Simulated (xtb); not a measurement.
# GFN0-xTB run of [C3HF2]+ (SMILES Fc1c[c+]1F)

Aim: the vertical singlet–triplet gap of [C3HF2]+ at GFN0-xTB, from 2 runs. 

The calculation is run with xtb 6.7.1.

2 further runs of the same task are left out: 2 set aside as unsound or not needed.

**1. The structure to begin with**

[C3HF2]+ has 6 atoms, charge +1, and is taken as a singlet. SMILES: `Fc1c[c+]1F`. The coordinates come from a GFN2-xTB relaxation.

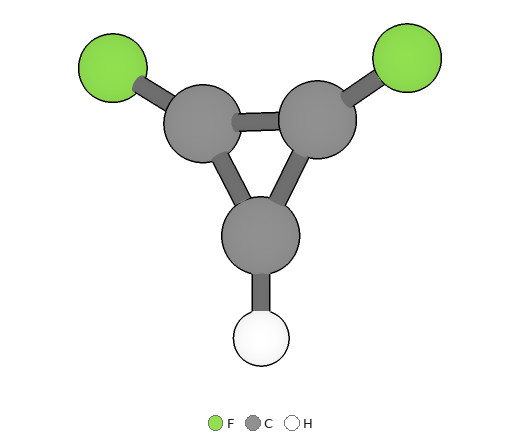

Viewed from a chosen angle; fluorine green, carbon grey, hydrogen white.

**2. Energy and gradient at GFN0-xTB**

File mol.coord:

```
$coord
     -0.318040906775     -3.762010077121     -0.813697172003  f
     -0.112211937280     -1.459000849040     -0.298916878393  c
      0.757307744444      0.435487385420      1.295785203656  c
     -0.573909824049      1.066769294612     -0.875755777935  c
     -1.501992118375      2.719013537157     -2.296357392123  f
      1.748828144774      0.999740708972      2.988942016798  h
$end
```

The run is started by

```
$ xtb mol.coord --grad --gfn 0 --json --chrg 1 > run.log
```

Log:

```text
* xtb version 6.7.1
[...]
          :  # basis functions                  22          :
[...]
          :  # electrons                        26          :
[...]
 Zeroth order Hamiltonian       ...        0 min,  0.000 sec ( 19.022%)
[...]
         ::                     SUMMARY                     ::
         :::::::::::::::::::::::::::::::::::::::::::::::::::::
         :: total energy             -12.708676247896 Eh    ::
         :: gradient norm              0.080990664104 Eh/a0 ::
         :: HOMO-LUMO gap              4.070130868981 eV    ::
         ::.................................................::
         :: H0 energy                -14.288695172166 Eh    ::
         :: repulsion energy           0.177162284554 Eh    ::
         :: electrostat energy         1.425276001060 Eh    ::
         :: -> Gsolv                   0.000000000000 Eh    ::
         ::    -> Gsasa                0.000000000000 Eh    ::
         ::    -> Gshift               0.000000000000 Eh    ::
         :: dispersion energy         -0.000942241226 Eh    ::
         :: short-range corr.         -0.021477120118 Eh    ::
         :: add. restraining           0.000000000000 Eh    ::
         :: total charge               1.000000000000 e     ::
         :::::::::::::::::::::::::::::::::::::::::::::::::::::
[...]
        13        2.0000           -0.4102282             -11.1629 (HOMO)
        14                         -0.2606537              -7.0927 (LUMO)
[...]
     #   Z          covCN         q      C6AA      α(0)
     1   9          0.785    -0.114    10.436     3.721
     2   6          2.745     0.504    19.755     7.254
     3   6          2.886    -0.167    34.065     9.538
     4   6          2.745     0.505    19.750     7.253
     5   9          0.785    -0.114    10.437     3.721
     6   1          0.926     0.386     0.503     1.109
[...]
     #   Z sym  total        # sym  WBO       # sym  WBO       # sym  WBO
 ---------------------------------------------------------------------------
     1   9      1.391 --     2      1.177     3      0.122
     2   6      3.829 --     3      1.356     4      1.203     1      1.177
     3   6      3.919 --     4      1.356     2      1.356     6      0.963
                             5      0.122     1      0.122
     4   6      3.829 --     3      1.356     2      1.203     5      1.178
     5   9      1.391 --     4      1.178     3      0.122
     6   1      0.989 --     3      0.963
 ---------------------------------------------------------------------------
[...]
          | TOTAL ENERGY              -12.708676247896 Eh   |
          | GRADIENT NORM               0.080990664104 Eh/α |
          | HOMO-LUMO GAP               4.070130868981 eV   |
           -------------------------------------------------
[...]
```

Standard error:

```text
normal termination of xtb
```

Run time: 0.017 s. Hardware: 1 thread of Arm Neoverse V2, shared host.

**3. The triplet**

File xcontrol:

```
$chrg 1
$spin 2
$end
```

File geom.xyz:

```xyz
6
C3HF2
F     -0.16830000    -1.99077000    -0.43059000
C     -0.05938000    -0.77207000    -0.15818000
C      0.40075000     0.23045000     0.68570000
C     -0.30370000     0.56451000    -0.46343000
F     -0.79482000     1.43884000    -1.21518000
H      0.92544000     0.52904000     1.58168000
```

The run is started by

```
$ xtb geom.xyz --input xcontrol --gfn0 --json --grad --parallel 1 | tee xtb.out
```

Log, shortened:

```text
* xtb version 6.7.1
[...]
[WARNING] Please study the warnings concerning your input carefully
-1- prog_main_parseArguments: The use of '--gfn0' is discouraged, please use '--gfn 0' next time
########################################################################
[...]
          :  # basis functions                  22          :
[...]
          :  # electrons                        26          :
[...]
 Zeroth order Hamiltonian       ...        0 min,  0.000 sec ( 19.401%)
[...]
         ::                     SUMMARY                     ::
         :::::::::::::::::::::::::::::::::::::::::::::::::::::
         :: total energy             -12.559102222144 Eh    ::
         :: gradient norm              0.131991712229 Eh/a0 ::
         :: HOMO-LUMO gap              0.651102885257 eV    ::
         ::.................................................::
         :: H0 energy                -14.139121146419 Eh    ::
         :: repulsion energy           0.177162284559 Eh    ::
         :: electrostat energy         1.425276001060 Eh    ::
         :: -> Gsolv                   0.000000000000 Eh    ::
         ::    -> Gsasa                0.000000000000 Eh    ::
         ::    -> Gshift               0.000000000000 Eh    ::
         :: dispersion energy         -0.000942241226 Eh    ::
         :: short-range corr.         -0.021477120117 Eh    ::
         :: add. restraining           0.000000000000 Eh    ::
         :: total charge               1.000000000000 e     ::
         :::::::::::::::::::::::::::::::::::::::::::::::::::::
[...]
        14        1.0000           -0.2606537              -7.0927 (HOMO)
        15        0.0000           -0.2367261              -6.4416 (LUMO)
[...]
          | TOTAL ENERGY              -12.559102222144 Eh   |
          | GRADIENT NORM               0.131991712229 Eh/α |
          | HOMO-LUMO GAP               0.651102885257 eV   |
           -------------------------------------------------
[...]
```

Standard error:

```text
normal termination of xtb
```

Run time: 0.017 s. Hardware: 1 thread of Arm Neoverse V2, shared host.

**4. Outcome**

Level: GFN0-xTB.

```
                                        quantity         value
                           singlet: total energy  -12.70868 Eh
                            singlet: HOMO energy     -11.16 eV
                            singlet: LUMO energy      -7.09 eV
                          singlet: HOMO–LUMO gap       4.07 eV
                      singlet: dispersion energy  -2.47 kJ/mol
               singlet: largest force on an atom    2.452 eV/Å
         singlet: mean polarisability (D4 model)    32.6 bohr³
                           triplet: total energy  -12.55910 Eh
            triplet: HOMO energy (partly filled)      -7.09 eV
                            triplet: LUMO energy      -6.44 eV
                      triplet: dispersion energy  -2.47 kJ/mol
               triplet: largest force on an atom    5.834 eV/Å
         triplet: mean polarisability (D4 model)    32.6 bohr³
vertical energy of the triplet above the singlet      4.070 eV
```

The method runs without spin polarisation, so open shells lack the exchange term that lowers high spin: such gaps come out too high and can have the wrong sign. The largest force (singlet) is 2.45 eV/Å: the shape isn't a stationary point for this species at this level. At this shape the triplet lies 4.07 eV (393 kJ/mol) above the singlet.
